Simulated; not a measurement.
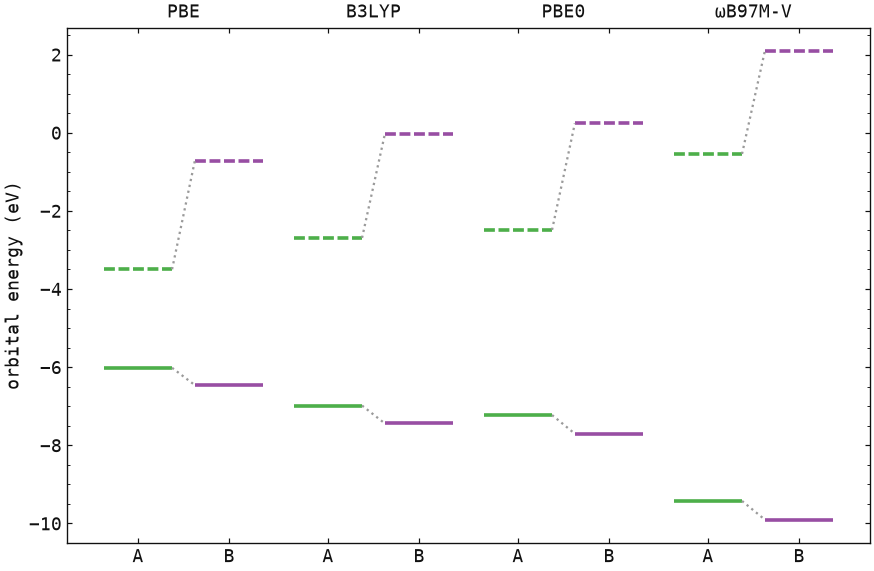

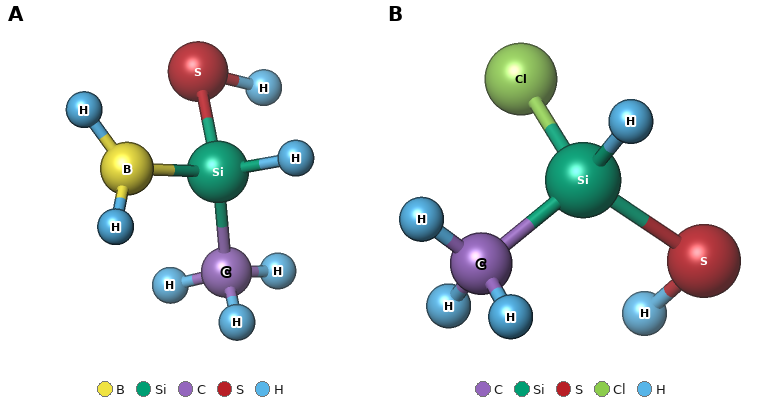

One change: A, CH₇BSSi (SMILES B[Si@@H](C)S), becomes B, CH₅ClSSi (SMILES C[Si@@H](S)Cl). BH₂ on Si is replaced by Cl. HOMO (solid) and LUMO (dashed) computed in def2-TZVPP at PBE0-D4/def2-TZVP geometries, both minima by their frequencies, gas phase. Empty levels above zero depend strongly on the basis.

### What does the change do to HOMO and LUMO?

PBE: the HOMO falls by 0.44 eV, the LUMO rises by 2.78 eV, and the separation goes from 2.52 to 5.75 eV. B3LYP: the HOMO falls by 0.46 eV, the LUMO rises by 2.66 eV, and the separation goes from 4.29 to 7.41 eV. PBE0: the HOMO falls by 0.48 eV, the LUMO rises by 2.73 eV, and the separation goes from 4.74 to 7.94 eV. ωB97M-V: the HOMO falls by 0.48 eV, the LUMO rises by 2.63 eV, and the separation goes from 8.88 to 11.99 eV.

### Do the functionals agree on the effect?

They agree on the direction for both levels; the HOMO shift lies between −0.48 and −0.44 eV and the LUMO shift between 2.63 and 2.78 eV, while the separations themselves differ by up to 6.4 eV between functionals.
